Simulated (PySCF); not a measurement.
System: C$_{8}$H$_{14}$O$_{2}$Si$_{2}$.

The calculation's input:

```
{"job": {"kind": "uv", "xc": "CAM-B3LYP", "basis": "def2-SVPD", "ip": false}, "charge": 0, "multiplicity": 1}
C     -2.897862     3.152369     1.175967
C     -2.603155     2.351420     0.145165
C     -2.826722     0.876978     0.102365
Si    -1.222000     0.011040     0.566529
O     -0.707076     0.622626     2.020774
C     -1.211517    -1.868228     0.636285
C      0.180896    -2.328879     0.149939
Si     0.762077    -1.074783    -1.144158
C      2.560099    -0.777857    -1.097238
C      3.768451    -0.615501    -1.069706
C      5.204014    -0.412289    -1.035622
O     -0.106701     0.277851    -0.660397
H     -3.409949     2.773088     2.067154
H     -2.659745     4.218873     1.153245
H     -2.089702     2.781511    -0.723711
H     -3.601577     0.567668     0.823647
H     -3.136239     0.542270    -0.900644
H     -0.838963     1.575030     2.105520
H     -1.457936    -2.258211     1.636292
H     -1.997213    -2.235117    -0.047888
H      0.181922    -3.368410    -0.214721
H      0.905630    -2.285780     0.980520
H      0.376595    -1.431911    -2.540786
H      5.687385    -1.117294    -0.341508
H      5.648199    -0.557578    -2.032719
H      5.445717     0.609103    -0.702395
```

Command:

```sh
OMP_NUM_THREADS=2 python probes_run.py task.json out
```

Geometry: PBE0-D3(BJ)/def2-SVP.

Level of theory: CAM-B3LYP/def2-SVPD, SCF density, gas phase (PySCF).

### What can the converged electron density and electron localisation function tell about the bonding?

C–C (1.22 Å): ρ at the midpoint is about 2.7 e/Å³; the ELF peaks at about 0.85 between the atoms; a short, multiple covalent bond.
Si–O (1.68 Å): ρ is about 1 e/Å³ halfway; the ELF peaks at about 0.85 between the atoms: a polar covalent bond.
C–Si (1.82 Å): ρ at the midpoint is about 0.99 e/Å³; the ELF peaks at about 0.95 between the atoms; localised, covalent bonding.

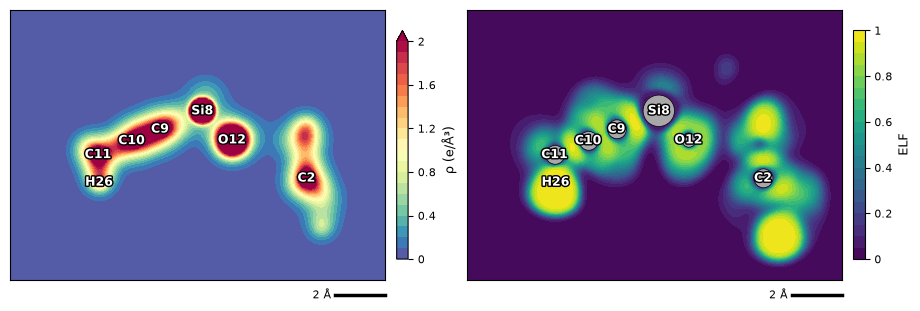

Computed electron density and electron localisation function on the plane of atoms C9, Si8 and O12, in this order. Grey discs cover the atomic cores in the ELF map. 

The TDDFT CAM-B3LYP/def2-SVPD run behind this (26 atoms in its input) took 4.4 min on 2 threads of Intel Xeon Platinum 8175M, with a peak memory of 2.8 GiB. The host was shared, so the time is rough.
